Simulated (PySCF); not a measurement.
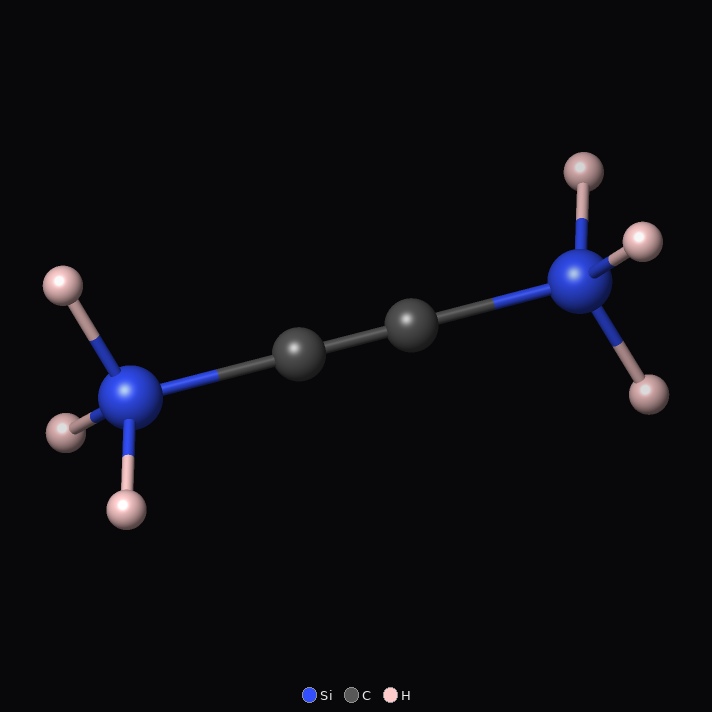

Computed geometry: PBE0-D3(BJ)/def2-SVP optimisation. No frequency run is at hand to confirm it as a minimum. Program: PySCF 2.14.0.

At this fixed geometry, give dipole (D), HOMO energy (eV) at these levels: B3LYP/def2-SVPD; B3LYP/def2-SVPD in benzene (IEF-PCM); B3LYP/def2-SVPD in dichloromethane (IEF-PCM); BHandHLYP/aug-pcX-1 (pcseg-1 on H) (def2-SVPD on Si); PBE0/pcSseg-1 in benzene (IEF-PCM); PBE0/pcSseg-1 in dichloromethane (IEF-PCM).

```
                                               level  dipole (D)  HOMO energy (eV)
                                     B3LYP/def2-SVPD        0.00             −7.93
                B3LYP/def2-SVPD in benzene (IEF-PCM)        0.00             −7.93
        B3LYP/def2-SVPD in dichloromethane (IEF-PCM)        0.01             −7.96
BHandHLYP/aug-pcX-1 (pcseg-1 on H) (def2-SVPD on Si)        0.00             −9.20
                  PBE0/pcSseg-1 in benzene (IEF-PCM)        0.01             −8.18
          PBE0/pcSseg-1 in dichloromethane (IEF-PCM)        0.01             −8.22
```

Timing: 6 timed runs behind this (inputs of 10 atoms) needed 5.2 to 10 s of wall time each (median 8.5 s), on one thread of Intel Xeon Platinum 8488C. The hosts were shared, so the times are rough.
